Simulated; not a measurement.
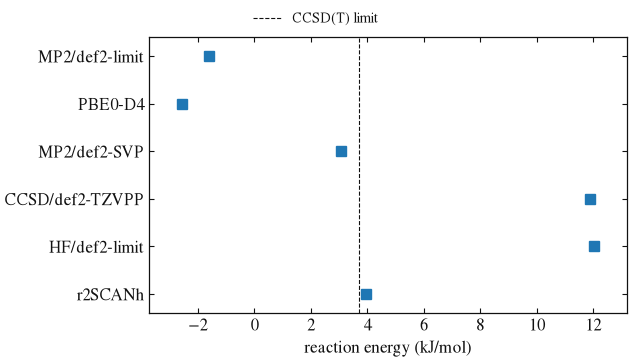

Electronic reaction energy of SiN₃H₇O (N[Si](N)(N)O) + HCl (Cl) → SiN₃H₆Cl (N[Si](N)(N)Cl) + H₂O (O) (SMILES in brackets) at several levels (functionals in def2-TZVPP unless a basis is named), isolated molecules at PBE0-D4 triple-zeta geometries, minima by their frequencies, no zero-point or thermal terms. The line is frozen-core CCSD(T) at the basis limit (MP2 extrapolated from triple and quadruple zeta, plus CCSD(T) less MP2 in a smaller set). No dispersion term is added to r2SCANh. The distance of MP2/def2-SVP and CCSD/def2-TZVPP to the limit includes basis error. The limit lies 6.9 kJ/mol from CCSD(T)/def2-TZVPP, so the line itself is uncertain by a part of that.

Question: Which level comes closest to the line (CCSD(T) limit), and which misses most?

Answer: Closest r2SCANh (4.0 kJ/mol), against 3.7 kJ/mol; farthest HF/def2-limit (12.0 kJ/mol).

Question: Give the values.

Answer:
| level | kJ/mol | less CCSD(T) limit |
| --- | --- | --- |
| MP2/def2-limit | −1.6 | −5.3 |
| PBE0-D4 | −2.6 | −6.3 |
| MP2/def2-SVP | 3.1 | −0.6 |
| CCSD/def2-TZVPP | 11.9 | 8.2 |
| HF/def2-limit | 12.0 | 8.3 |
| r2SCANh | 4.0 | 0.2 |
| CCSD(T) limit | 3.7 | 0.0 |
